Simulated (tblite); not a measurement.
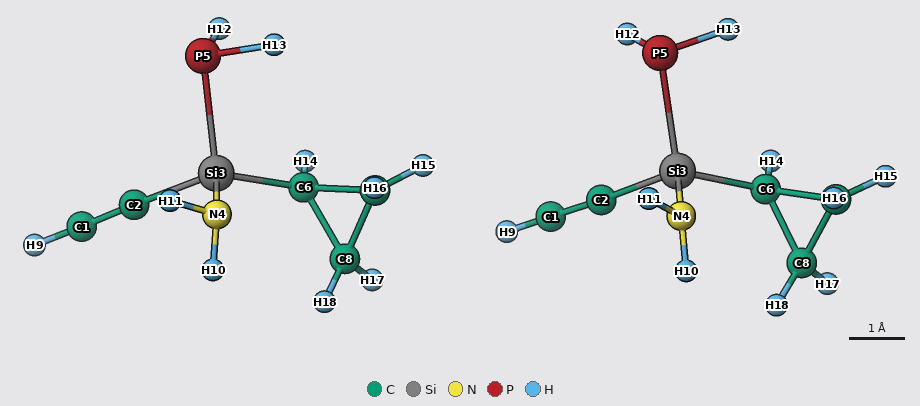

Two geometries of C₅H₁₀NPSi, drawn at one scale. One is the start of a relaxation, the other its converged end. The picture is a ball-and-stick view, seen at a tilt.

Theory: tblite 0.8.0, GFN2-xTB geometry optimisation, gas phase. 

> Which geometry has the lower energy?

The right one is the relaxed one. The atom that moves furthest after the best rigid fit is an H atom (1.00 Å). By element the largest moves are H 1.00 Å, C 0.32 Å, P 0.21 Å, N 0.12 Å, Si 0.09 Å. Near-neighbour distances that change, for instance: P–Si 2.207 → 2.257 Å, N–Si 1.684 → 1.725 Å, H–P 1.419 → 1.382 Å, C–Si 1.855 → 1.890 Å. Among the angles between lasting bonds that change: Si–N–H 108.6° → 119.9°, Si–N–H 108.6° → 118.8°, C–Si–C 113.4° → 106.7°. Groups turn about P–Si by about 40°. After 135 geometry steps the energy has fallen by 0.326 eV. The run took 3.8 s on 1 thread of Intel(R) Xeon(R) Processor @ 2.50GHz, on a shared host.
